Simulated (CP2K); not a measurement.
# AM1 run of C2H5Sn (SMILES C=[CH][SnH2])

What is the vertical ionisation energy of C2H5Sn at AM1? 

The calculation is run with CP2K 2026.2.

1 further run of the same task is left out (it didn't finish).

### Step 1. The system as given

C2H5Sn: 8 atoms, total charge 0, spin state doublet. SMILES: `C=[CH][SnH2]`. The coordinates come from a PBE0-D4/def2-TZVP relaxation.

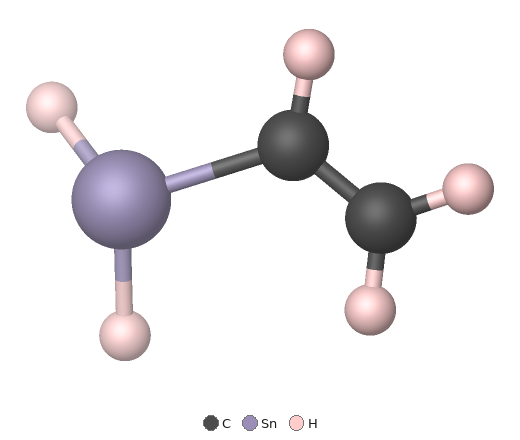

The structure, seen from a chosen angle (carbon dark grey, tin purple, hydrogen pink).

### Step 2. Energy and forces at AM1

The input, job.inp:

```
&GLOBAL
   PROJECT job
   RUN_TYPE ENERGY_FORCE
   PRINT_LEVEL MEDIUM
&END GLOBAL

&FORCE_EVAL
   METHOD QS
   &DFT
      MULTIPLICITY 2
      LSD T
      &QS
         METHOD AM1
         EPS_DEFAULT 1.0E-10
         &SE
            &COULOMB
               CUTOFF [angstrom] 50
               RC_RANGE [angstrom] 0
            &END COULOMB
            &EXCHANGE
               CUTOFF [angstrom] 50
               RC_RANGE [angstrom] 0
            &END EXCHANGE
         &END SE
      &END QS
      &POISSON
         PERIODIC NONE
         POISSON_SOLVER ANALYTIC
      &END POISSON
      &SCF
         SCF_GUESS ATOMIC
         EPS_SCF 1.0E-06
         MAX_SCF 30
         &OT
            MINIMIZER DIIS
            PRECONDITIONER FULL_ALL
         &END OT
         &OUTER_SCF
            EPS_SCF 1.0E-06
            MAX_SCF 10
         &END OUTER_SCF
      &END SCF
      &PRINT
         &MOMENTS
            PERIODIC F
            REFERENCE COM
            MAX_MOMENT 1
         &END MOMENTS
         &MO_CUBES
            NLUMO 3
            NHOMO -1
            WRITE_CUBE F
         &END MO_CUBES
         &HIRSHFELD OFF
         &END HIRSHFELD
      &END PRINT
   &END DFT
   &SUBSYS
      &CELL
         ABC 10.5 12.2 11.3
         PERIODIC NONE
      &END CELL
      &COORD
         C     -0.617000     1.072000    -0.685400
         C     -0.218300     0.507100     0.450900
         Sn     1.173900    -1.097300     0.511500
         H     -0.274100     0.728200    -1.657400
         H     -1.317200     1.904500    -0.696900
         H     -0.584000     0.903300     1.395500
         H      1.230900    -1.808900    -1.053700
         H      0.697900    -2.266000     1.679800
      &END COORD
      &TOPOLOGY
         &CENTER_COORDINATES
         &END CENTER_COORDINATES
      &END TOPOLOGY
   &END SUBSYS
   &PRINT
      &FORCES ON
      &END FORCES
   &END PRINT
&END FORCE_EVAL
```

The run is started by

```sh
$ OMP_NUM_THREADS=1 cp2k.psmp -i job.inp > job.out 2>&1
```

The program printed:

```text
CP2K| version string:                                       CP2K version 2026.2
[...]
 GLOBAL| Method name                                                        CP2K
[...]
 GLOBAL| Run type                                                   ENERGY_FORCE
[...]
                             - Atoms:                                          8
[...]
                             - Spherical basis functions:                     17
[...]
 Number of electrons:                                                          9
[...]
     1 OT DIIS     0.15E+00    0.0     0.19156269       -11.7261636873 -1.17E+01
[...]
    19 OT DIIS     0.15E+00    0.0     0.00000038       -14.9120870763 -3.71E-10
  *** SCF run converged in    19 steps ***
  Core-core repulsion energy [eV]:                            705.89125847076502
  Core Hamiltonian energy [eV]:                              -604.37409406143900
  Two-electron integral energy [eV]:                        -1014.59137988951272
  Electronic energy [eV]:                                   -1111.66978400619541
  Total energy [eV]:                                         -405.77852553543033
  Atomic reference energy [eV]:                               408.55112935106342
  Heat of formation [kcal/mol]:                                63.93776797508978
[...]
 SE_DIPOLE| Moment [Debye]         -0.74932316      -0.31376133      -0.15208682
 SE_DIPOLE| Derivative [a.u.]       0.00000000       0.00000000       0.00000000
 *** WARNING in qs_scf_post_se.F:140 :: Printing of MO cube files not ***
 *** implemented for Semi-Empirical method.                           ***
 ENERGY| Total FORCE_EVAL ( QS ) energy [hartree]            -14.912087076302889
 FORCES| Atomic forces [hartree/bohr]
 FORCES|   Atom     x               y               z               |f|
 FORCES|      1  5.02929036E-03 -7.71737343E-03  1.16781981E-02   1.48738672E-02
 FORCES|      2  8.21895991E-03 -1.03259230E-02 -8.43746242E-03   1.56641872E-02
 FORCES|      3 -1.03497008E-02 -1.02120702E-02 -3.75959441E-03   1.50178971E-02
 FORCES|      4  1.40337605E-03 -1.05814579E-03 -9.43445765E-03   9.59677696E-03
 FORCES|      5 -5.43745296E-03  7.16315775E-03 -2.49879974E-03   9.33384828E-03
 FORCES|      6 -3.64366861E-04 -8.24799928E-04  8.09596657E-03   8.14602558E-03
 FORCES|      7 -2.36878147E-03  8.20526730E-03  1.97035553E-02   2.14748138E-02
 FORCES|      8  3.86867580E-03  1.47698872E-02 -1.53474058E-02   2.16485354E-02
 FORCES| Sum    -1.94289029E-16  2.42861287E-17 -2.22044605E-16
 FORCES| Total atomic force                                       2.96043662E-16
[...]
```

Wall time 0.83 s (1 thread of Arm Neoverse V2, shared host).

### Step 3. The singlet cation, same level

The input, calc.inp:

```
&GLOBAL
    PROJECT_NAME calc
    RUN_TYPE ENERGY_FORCE
    PRINT_LEVEL MEDIUM
&END
&FORCE_EVAL
    METHOD QS
    &DFT
        CHARGE 1
        MULTIPLICITY 1
        &QS
            METHOD AM1
            EPS_DEFAULT 1.0E-10
            &SE
                &COULOMB
                    CUTOFF [angstrom] 50
                    RC_RANGE [angstrom] 0
                &END
                &EXCHANGE
                    CUTOFF [angstrom] 50
                    RC_RANGE [angstrom] 0
                &END
            &END
        &END
        &POISSON
            PERIODIC NONE
            POISSON_SOLVER ANALYTIC
        &END
        &SCF
            SCF_GUESS ATOMIC
            EPS_SCF 1.0E-06
            MAX_SCF 80
            ADDED_MOS 8
            &DIAGONALIZATION
                ALGORITHM STANDARD
            &END
            &MIXING
                METHOD DIRECT_P_MIXING
                ALPHA 0.4
            &END
        &END
        &PRINT
            &MOMENTS
                PERIODIC F
                REFERENCE COM
                MAX_MOMENT 1
            &END
            &MO ON
                ENERGIES T
                OCCUPATION_NUMBERS T
                NDIGITS 6
                &EACH
                    QS_SCF 0
                &END
                ADD_LAST NUMERIC
            &END
            &HIRSHFELD OFF
            &END
        &END
    &END
    &SUBSYS
        &CELL
            ABC [angstrom] 10.5 12.2 11.3
            PERIODIC NONE
        &END
        &COORD
            C     -0.617000     1.072000    -0.685400
            C     -0.218300     0.507100     0.450900
            Sn     1.173900    -1.097300     0.511500
            H     -0.274100     0.728200    -1.657400
            H     -1.317200     1.904500    -0.696900
            H     -0.584000     0.903300     1.395500
            H      1.230900    -1.808900    -1.053700
            H      0.697900    -2.266000     1.679800
        &END
        &TOPOLOGY
            &CENTER_COORDINATES
            &END
        &END
    &END
    &PRINT
        &FORCES ON
        &END
    &END
&END
```

The run is started by

```sh
$ OMP_NUM_THREADS=1 cp2k.psmp -i calc.inp -o calc.out
```

The program printed:

```text
CP2K| version string:                                       CP2K version 2026.2
[...]
 GLOBAL| Method name                                                        CP2K
[...]
 GLOBAL| Run type                                                   ENERGY_FORCE
[...]
                             - Atoms:                                          8
[...]
                             - Spherical basis functions:                     17
[...]
 Number of electrons:                                                         16
[...]
     1 P_Mix/Diag. 0.40E+00    0.0     0.77997780       -10.1536104787 -1.02E+01
[...]
    17 DIIS/Diag.  0.91E-07    0.0     0.00000040       -14.5993263947 -5.60E-12
  *** SCF run converged in    17 steps ***
  Core-core repulsion energy [eV]:                            705.89125847076502
  Core Hamiltonian energy [eV]:                              -582.82844360277181
  Two-electron integral energy [eV]:                        -1040.66137888067806
  Electronic energy [eV]:                                   -1103.15913304311084
  Total energy [eV]:                                         -397.26787457234576
  Atomic reference energy [eV]:                               408.55112935106342
  Heat of formation [kcal/mol]:                               260.19805713956521
[...]
 SE_DIPOLE| Moment [Debye]         -0.82011190      -0.82021855       0.26469926
 SE_DIPOLE| Derivative [a.u.]       0.00000000       0.00000000       0.00000000
 ENERGY| Total FORCE_EVAL ( QS ) energy [hartree]            -14.599326394663802
 FORCES| Atomic forces [hartree/bohr]
 FORCES|   Atom     x               y               z               |f|
 FORCES|      1  1.06050216E-02 -1.10494291E-02  3.51450536E-03   1.57133101E-02
 FORCES|      2  2.51645828E-02 -7.08207188E-03  2.41531850E-03   2.62534899E-02
 FORCES|      3 -5.76068236E-02 -1.40452655E-02 -1.48602467E-02   6.11280831E-02
 FORCES|      4  4.40257271E-03  7.24806106E-04 -1.28158872E-02   1.35703704E-02
 FORCES|      5 -1.26266491E-02  6.44956598E-03 -1.36209988E-03   1.42437525E-02
 FORCES|      6  1.96186666E-03 -2.36946007E-03  1.19845693E-02   1.23730822E-02
 FORCES|      7  1.12817906E-02  1.14210955E-02  1.74186157E-02   2.36881488E-02
 FORCES|      8  1.68176384E-02  1.59507589E-02 -6.29477514E-03   2.40184068E-02
 FORCES| Sum    -1.49186219E-16  6.93889390E-17  2.22044605E-16
 FORCES| Total atomic force                                       2.76360560E-16
[...]
```

Run time: 0.22 s. Hardware: 1 thread of Arm Neoverse V2, shared host.

### Step 4. Outcome

Level: AM1.

| quantity | value |
| --- | --- |
| doublet C2H5Sn: total energy | -14.91209 Eh |
| doublet C2H5Sn: dipole moment | 0.83 D |
| doublet C2H5Sn: heat of formation at this unrelaxed shape | 63.9 kcal/mol |
| doublet C2H5Sn: largest force on an atom | 1.113 eV/Å |
| singlet cation: total energy | -14.59933 Eh |
| singlet cation: HOMO energy | -15.60 eV |
| singlet cation: LUMO energy | -8.06 eV |
| singlet cation: HOMO–LUMO gap | 7.54 eV |
| singlet cation: heat of formation at this unrelaxed shape | 260.2 kcal/mol |
| singlet cation: largest force on an atom | 3.143 eV/Å |
| vertical ionisation energy (to the singlet cation) | 8.511 eV |

**Reading.** The vertical ionisation energy comes to 8.51 eV (821 kJ/mol). The largest force (doublet C2H5Sn) is 1.11 eV/Å: the shape isn't a stationary point for this species at this level. Only the singlet of the ionised species was computed; a triplet could lie lower.
